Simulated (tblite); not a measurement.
Geometry relaxation of Sn₁₁H₅S₂₅ (charge −1) (part 1 of 2)

The run: geometry relaxation of Sn₁₁H₅S₂₅, charge −1. Method and program: GFN1-xTB geometry optimisation, gas phase (tblite 0.8.0).

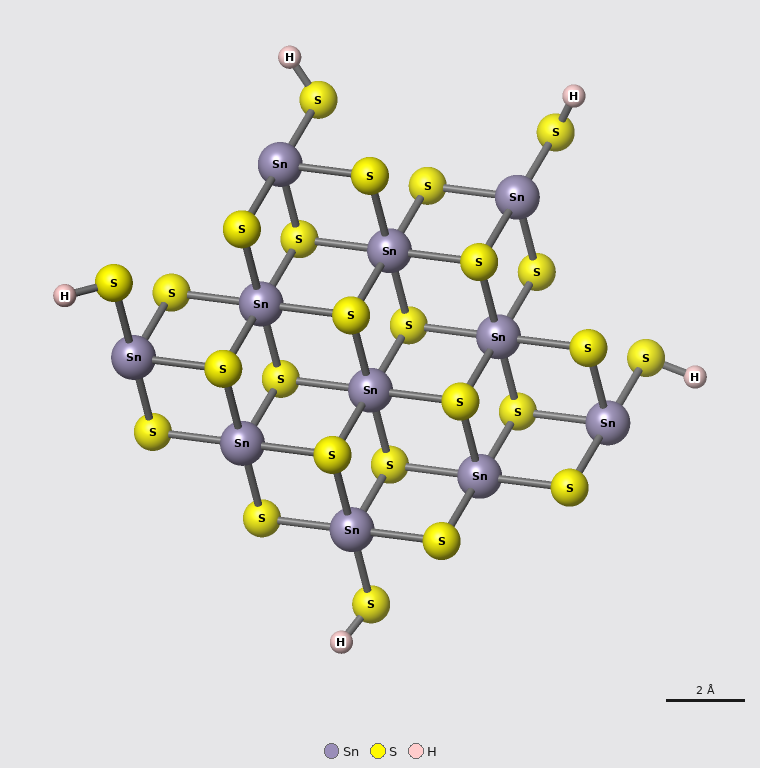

Fig. 1: The input geometry (ball-and-stick view, seen at a tilt). Sticks mark near contacts. Bond lengths as drawn: H–S 1.37 Å and S–Sn 2.56 to 2.58 Å.

**Summary**

```tsv
quantity	value
outcome	converged
total energy	−3383.3901 eV
HOMO	−8.26 eV
LUMO	−6.46 eV
point group	C1
hardware	4 CPU threads, shared host
wall time	77 s (CPU time 2 min)
peak memory	0.18 GiB
```

**The input**
```
{"job": {"kind": "relax", "xc": "GFN1-xTB", "basis": "xTB"}, "charge": -1, "multiplicity": 1}
Sn    -2.592100    -4.261000     0.171300
Sn    -2.600200     2.065400     0.166000
Sn    -6.241800     2.060500     0.173900
Sn    -4.422700    -1.093800     0.166700
Sn     4.702000    -4.260400     0.176300
Sn     1.049700    -4.259700     0.170300
Sn     4.703100     2.064500     0.169600
Sn    -0.768600     5.226500     0.174400
Sn     1.055700     2.060700     0.172500
Sn     2.875200    -1.099000     0.174500
Sn    -0.774100    -1.099400     0.170800
S     -4.424500    -3.207500    -1.307100
S     -2.600400    -6.365800    -1.302100
S     -2.594800    -2.152500     1.650200
S     -0.774200    -3.200400    -1.306900
S     -0.773900    -5.312300     1.659200
S     -4.421600     3.118400    -1.306200
S     -2.598100    -0.047900    -1.308100
S     -2.597600     4.171900     1.655400
S     -4.419200     1.010000     1.655600
S     -0.774300     3.120300    -1.305600
S     -0.772900     1.010600     1.652700
S     -6.243600    -0.039900    -1.300500
S     -6.251200     4.165800     1.651400
S      6.528500    -3.202900    -1.306200
S      2.871900    -3.206400    -1.304600
S      4.703700    -2.149600     1.652200
S      2.877400    -5.312300     1.654100
S      1.053600    -2.151500     1.650900
S      6.529100     3.116900    -1.303700
S      2.881600     3.117100    -1.308200
S      4.701100    -0.043200    -1.306900
S      2.877000     1.009200     1.651000
S      1.055100     6.276100    -1.303400
S      1.054200     4.171900     1.649600
S      1.053500    -0.042300    -1.310000
H      7.517100    -4.140600    -1.161500
H     -7.596100     4.363200     1.784100
H      0.742900     7.598800    -1.152600
H     -3.771000    -6.941600    -0.887300
H      7.169200     3.884400    -0.369300
```

The first line tells a small driver script what to run in tblite; the rest is the geometry in Å.

Command:
```bash
OMP_NUM_THREADS=4 python <driver script> task.json out
```

**The program's output**
```
step      E/eV     max force
  0   -3373.80818    3.309
  1   -3374.89755    3.014
  2   -3377.20642    2.226
  3   -3377.74663    1.425
  4   -3378.55782    1.231
  5   -3379.05634    1.242
  6   -3379.56320    1.365
  7   -3379.96801    1.022
  8   -3380.21234    0.664
  9   -3380.35366    0.825
 10   -3380.60004    0.986
 11   -3380.85327    0.944
 12   -3381.03620    0.877
 13   -3381.25062    0.810
 14   -3381.45245    0.853
 15   -3381.58781    0.702
 16   -3381.73485    0.662
 17   -3381.83199    0.512
 18   -3381.89299    0.426
 19   -3381.94992    0.455
 20   -3382.02468    0.606
 21   -3382.10598    0.626
 22   -3382.17611    0.448
 23   -3382.22930    0.440
 24   -3382.27460    0.500
 25   -3382.33407    0.445
 26   -3382.43171    0.488
 27   -3382.49633    0.459
 28   -3382.56340    0.370
 29   -3382.60929    0.294
 30   -3382.64872    0.333
 31   -3382.69249    0.725
 32   -3382.74383    0.491
 33   -3382.81628    0.388
 34   -3382.86460    0.416
 35   -3382.89738    0.386
 36   -3382.93297    0.264
 37   -3382.95835    0.275
 38   -3382.98404    0.287
 39   -3383.00374    0.304
 40   -3383.02349    0.240
 41   -3383.03842    0.208
 42   -3383.05484    0.192
 43   -3383.06553    0.220
 44   -3383.07874    0.193
 45   -3383.08807    0.229
 46   -3383.09782    0.225
 47   -3383.10780    0.172
 48   -3383.11809    0.177
 49   -3383.12636    0.173
 50   -3383.13219    0.160
 51   -3383.13787    0.161
 52   -3383.14350    0.166
 53   -3383.15114    0.165
 54   -3383.15582    0.152
 55   -3383.16270    0.156
 56   -3383.16844    0.161
 57   -3383.17417    0.131
 58   -3383.17927    0.136
 59   -3383.18488    0.149
 60   -3383.19089    0.189
 61   -3383.19410    0.294
 62   -3383.20263    0.146
 63   -3383.21049    0.131
 64   -3383.22093    0.142
 65   -3383.22893    0.223
 66   -3383.23774    0.190
 67   -3383.24635    0.234
 68   -3383.25152    0.220
 69   -3383.25658    0.145
 70   -3383.26036    0.163
 71   -3383.26378    0.120
 72   -3383.26673    0.113
 73   -3383.27104    0.135
 74   -3383.27496    0.125
 75   -3383.27841    0.126
 76   -3383.28077    0.122
 77   -3383.28352    0.104
 78   -3383.28580    0.072
 79   -3383.28922    0.067
 80   -3383.29050    0.064
 81   -3383.29256    0.060
 82   -3383.29372    0.054
 83   -3383.29516    0.068
 84   -3383.29670    0.071
 85   -3383.29845    0.072
 86   -3383.29994    0.062
 87   -3383.30114    0.050
 88   -3383.30220    0.057
 89   -3383.30331    0.072
 90   -3383.30447    0.072
 91   -3383.30560    0.059
 92   -3383.30659    0.047
 93   -3383.30744    0.051
 94   -3383.30822    0.047
 95   -3383.30905    0.052
 96   -3383.30996    0.074
 97   -3383.31100    0.082
 98   -3383.31215    0.070
 99   -3383.31340    0.071
100   -3383.31466    0.070
101   -3383.31589    0.057
102   -3383.31711    0.065
103   -3383.31846    0.083
104   -3383.31932    0.164
105   -3383.32109    0.100
106   -3383.32250    0.079
107   -3383.32420    0.054
108   -3383.32522    0.073
109   -3383.32653    0.080
110   -3383.32765    0.075
111   -3383.32874    0.057
112   -3383.32954    0.067
113   -3383.32996    0.134
114   -3383.33072    0.051
115   -3383.33123    0.047
116   -3383.33197    0.045
117   -3383.33245    0.042
118   -3383.33308    0.041
119   -3383.33357    0.033
120   -3383.33405    0.036
121   -3383.33448    0.031
122   -3383.33487    0.027
123   -3383.33521    0.037
124   -3383.33553    0.043
125   -3383.33589    0.041
126   -3383.33630    0.033
127   -3383.33674    0.027
128   -3383.33699    0.030
129   -3383.33743    0.035
130   -3383.33791    0.041
131   -3383.33844    0.048
132   -3383.33887    0.039
133   -3383.33920    0.034
134   -3383.33949    0.032
135   -3383.33982    0.032
136   -3383.34018    0.044
137   -3383.34053    0.052
138   -3383.34087    0.056
139   -3383.34123    0.042
140   -3383.34170    0.032
141   -3383.34195    0.036
142   -3383.34232    0.034
143   -3383.34260    0.030
144   -3383.34292    0.034
145   -3383.34319    0.039
146   -3383.34344    0.030
147   -3383.34369    0.029
148   -3383.34400    0.036
149   -3383.34439    0.048
150   -3383.34482    0.048
151   -3383.34524    0.032
152   -3383.34554    0.029
153   -3383.34588    0.030
154   -3383.34624    0.034
155   -3383.34665    0.035
156   -3383.34702    0.034
157   -3383.34737    0.033
158   -3383.34769    0.058
159   -3383.34810    0.053
160   -3383.34859    0.046
161   -3383.34921    0.038
162   -3383.34962    0.041
163   -3383.35012    0.043
164   -3383.35048    0.039
165   -3383.35075    0.100
166   -3383.35116    0.044
167   -3383.35156    0.028
168   -3383.35205    0.041
169   -3383.35253    0.058
170   -3383.35302    0.046
171   -3383.35355    0.060
172   -3383.35387    0.052
173   -3383.35420    0.063
174   -3383.35459    0.054
175   -3383.35553    0.054
176   -3383.35602    0.044
177   -3383.35692    0.099
178   -3383.35740    0.081
179   -3383.35813    0.069
180   -3383.35885    0.082
181   -3383.35986    0.075
182   -3383.36067    0.066
183   -3383.36167    0.047
184   -3383.36249    0.116
185   -3383.36156    0.259
186   -3383.36406    0.055
187   -3383.36487    0.064
188   -3383.36657    0.125
189   -3383.36752    0.071
190   -3383.36826    0.111
191   -3383.36894    0.041
192   -3383.36957    0.047
193   -3383.37043    0.059
194   -3383.37102    0.045
195   -3383.37174    0.058
196   -3383.37247    0.045
197   -3383.37322    0.081
198   -3383.37402    0.042
199   -3383.37476    0.048
200   -3383.37563    0.047
201   -3383.37642    0.044
202   -3383.37726    0.038
203   -3383.37784    0.069
204   -3383.37840    0.054
205   -3383.37902    0.051
206   -3383.38009    0.068
207   -3383.38071    0.060
208   -3383.38142    0.050
209   -3383.38201    0.032
210   -3383.38260    0.040
211   -3383.38312    0.047
212   -3383.38348    0.068
213   -3383.38401    0.039
214   -3383.38450    0.037
215   -3383.38493    0.027
216   -3383.38524    0.028
217   -3383.38561    0.037
218   -3383.38593    0.041
219   -3383.38623    0.035
220   -3383.38650    0.025
221   -3383.38677    0.027
222   -3383.38706    0.027
223   -3383.38737    0.026
224   -3383.38767    0.028
225   -3383.38795    0.028
226   -3383.38819    0.029
227   -3383.38840    0.033
228   -3383.38858    0.026
229   -3383.38877    0.039
230   -3383.38896    0.026
231   -3383.38916    0.031
232   -3383.38937    0.027
233   -3383.38958    0.026
234   -3383.38974    0.030
235   -3383.38992    0.025
236   -3383.39005    0.017
```

**Trajectory as extended XYZ (Å, eV, eV/Å), 5 of the 24 frames kept, from step=0 to step=236**
```
41
Properties=species:S:1:pos:R:3:forces:R:3 step=0 energy=-3373.80818
Sn   -2.5921   -4.2610    0.1713    0.8830   0.2080  -1.2150
Sn   -2.6002    2.0654    0.1660   -0.1410   0.3800  -0.5430
Sn   -6.2418    2.0605    0.1739    2.4420   0.3220  -0.7990
Sn   -4.4227   -1.0938    0.1667    1.0180   0.3300  -1.5530
Sn    4.7020   -4.2604    0.1763   -1.0300   2.2280   0.6740
Sn    1.0497   -4.2597    0.1703   -0.3890   1.0050   1.4780
Sn    4.7031    2.0645    0.1696   -1.5330  -0.8780  -2.7980
Sn   -0.7686    5.2265    0.1744    1.1870  -2.5560   0.6770
Sn    1.0557    2.0607    0.1725    0.0760   0.6990  -0.1770
Sn    2.8752   -1.0990    0.1745    0.6300  -0.0350   0.0070
Sn   -0.7741   -1.0994    0.1708    0.3050   0.3310  -0.1290
S    -4.4245   -3.2075   -1.3071    0.3380   0.3920   1.7610
S    -2.6004   -6.3658   -1.3021   -1.0410   0.0190   0.7420
S    -2.5948   -2.1525    1.6502   -0.4730  -0.0660  -0.2280
S    -0.7742   -3.2004   -1.3069    0.0930  -0.2240   0.4900
S    -0.7739   -5.3123    1.6592    0.2400   0.5530  -1.0590
S    -4.4216    3.1184   -1.3062   -0.2690  -0.6410   0.9470
S    -2.5981   -0.0479   -1.3081    0.1570  -0.1550   0.8780
S    -2.5976    4.1719    1.6554    0.5830   0.5220  -0.8740
S    -4.4192    1.0100    1.6556   -0.3850  -0.4850  -0.2030
S    -0.7743    3.1203   -1.3056   -0.1750   0.1770   0.4310
S    -0.7729    1.0106    1.6527   -0.0770  -0.2490  -0.7360
S    -6.2436   -0.0399   -1.3005   -0.1360   0.1270   1.1940
S    -6.2512    4.1658    1.6514   -1.4610  -0.5610  -0.2370
S     6.5285   -3.2029   -1.3062    0.3540  -1.5320   0.4610
S     2.8719   -3.2064   -1.3046   -0.1290  -0.6730   0.2380
S     4.7037   -2.1496    1.6522   -0.4110  -0.4830  -0.8860
S     2.8774   -5.3123    1.6541    0.1460   0.0230  -1.2220
S     1.0536   -2.1515    1.6509   -0.1940   0.1420  -0.8150
S     6.5291    3.1169   -1.3037    0.2060   0.3790   1.5730
S     2.8816    3.1171   -1.3082    0.3620  -0.6330   1.3430
S     4.7011   -0.0432   -1.3069   -0.3520   0.6360   1.3180
S     2.8770    1.0092    1.6510    0.2050   0.1380   0.1480
S     1.0551    6.2761   -1.3034   -1.2580   1.0640   0.5490
S     1.0542    4.1719    1.6496   -0.6330  -0.0630  -0.8010
S     1.0535   -0.0423   -1.3100   -0.1450  -0.1260   0.8200
H     7.5171   -4.1406   -1.1615   -0.7260   0.7830  -0.1600
H    -7.5961    4.3632    1.7841    0.9860  -0.0790  -0.0340
H     0.7429    7.5988   -1.1526    0.3140  -0.9660  -0.1670
H    -3.7710   -6.9416   -0.8873    0.9010   0.5090  -0.3180
H     7.1692    3.8844   -0.3693   -0.4680  -0.5640  -0.7750
```

Hardware: 4 threads of Arm Neoverse N1. The machine was shared with other jobs.
